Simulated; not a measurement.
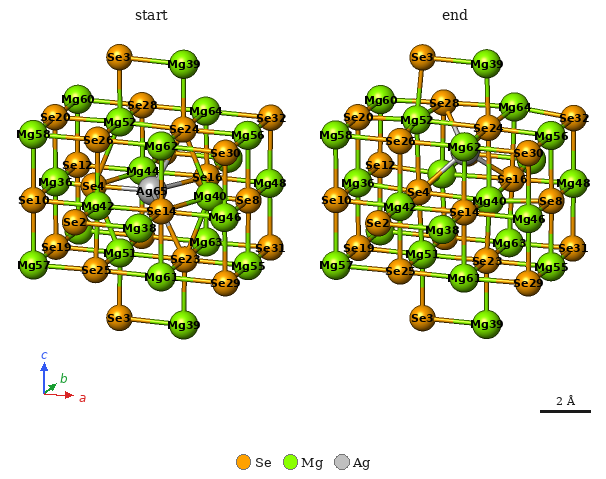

The structure of a defect cell of composition Se₃₂Mg₃₂Ag before (left) and after (right) a relaxation, at one scale.

A ball-and-stick model of the atoms within 5.8 Å of the atom that moves most (axes of the cell of the calculation (origin shifted)), seen from a free direction.

Method: DFT, PBEsol, PAW, plane waves. Settings: plane-wave cutoff 420 eV; k-point mesh 1 × 1 × 1; mesh shifted by (0.25, 0.25, 0.25); collinear spin; atoms relaxed in a fixed cell; force threshold 0.03 eV/Å; at most 80 steps.

Describe what moved and what it gained.

Answer. The atom that moves furthest is the Ag atom (1.86 Å along [0 1 1]). By element the largest moves are Ag 1.86 Å, Se 1.01 Å, Mg 0.97 Å. The cell doesn't change. Near-neighbour distances that change, for instance: Mg–Se 4.935 → 3.030 Å, Ag–Se 4.084 → 2.541 Å, Ag–Se 3.022 → 4.529 Å, Ag–Se 3.075 → 4.532 Å. New bonds form: Ag–Se (4.08 → 2.54 Å), Mg–Se (4.93 → 3.03 Å). Bonds break: Ag–Se (3.02 → 4.53 Å), Ag–Se (3.08 → 4.53 Å). Among the angles between lasting bonds that change: Mg–Se–Ag 178.7° → 121.7°, Mg–Se–Ag 67.8° → 122.0°, Mg–Se–Mg 135.5° → 178.5°. Over 15 geometry steps the energy falls by 16.228 eV per cell of the calculation. The largest force component goes from 31 to 0.027 eV/Å. The run took 34 s on 1 × NVIDIA GB300 Max-Q with 8 threads of Arm Neoverse-V2, peak memory 2.4 GiB.
